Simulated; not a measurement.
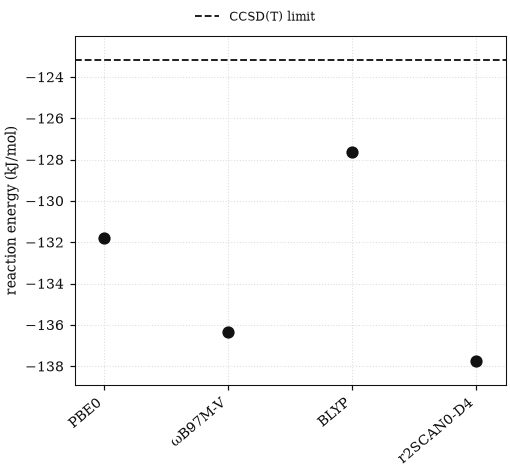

Electronic reaction energy of InBH₂OCl₂ ([OH][InH][B](Cl)Cl) + NH₃ (N) → BNH₂Cl₂ (NB(Cl)Cl) + InH₃O ([OH][InH2]) (SMILES in brackets) at several levels (functionals in def2-TZVPP unless a basis is named), isolated molecules at PBE0-D4 triple-zeta geometries, minima by their frequencies, no zero-point or thermal terms. The line is frozen-core CCSD(T) at the basis limit (MP2 extrapolated from triple and quadruple zeta, plus CCSD(T) less MP2 in a smaller set). No dispersion term is added to PBE0 and BLYP. Core potentials past Kr. The limit lies 4.0 kJ/mol from CCSD(T)/def2-TZVPP, so the line itself is uncertain by a part of that.

What do zero-point energy and temperature add?

Zero-point change −2.8 kJ/mol; at 298.15 K and 1 bar the CCSD(T) limit plus thermal terms gives an enthalpy of reaction of −131.3 and a free energy of −126.5 kJ/mol (harmonic PBE0-D4 modes, ideal gas).

Give the values.

| level | kJ/mol | less CCSD(T) limit |
| --- | --- | --- |
| PBE0 | −131.8 | −8.6 |
| ωB97M-V | −136.4 | −13.2 |
| BLYP | −127.6 | −4.4 |
| r2SCAN0-D4 | −137.8 | −14.6 |
| CCSD(T) limit | −123.2 | 0.0 |

Caveats: outer-core shells are correlated without core-valence functions, which makes the correlated values less sure; spin-orbit coupling is left out, and with In it can shift these values; one conformer of each flexible molecule.
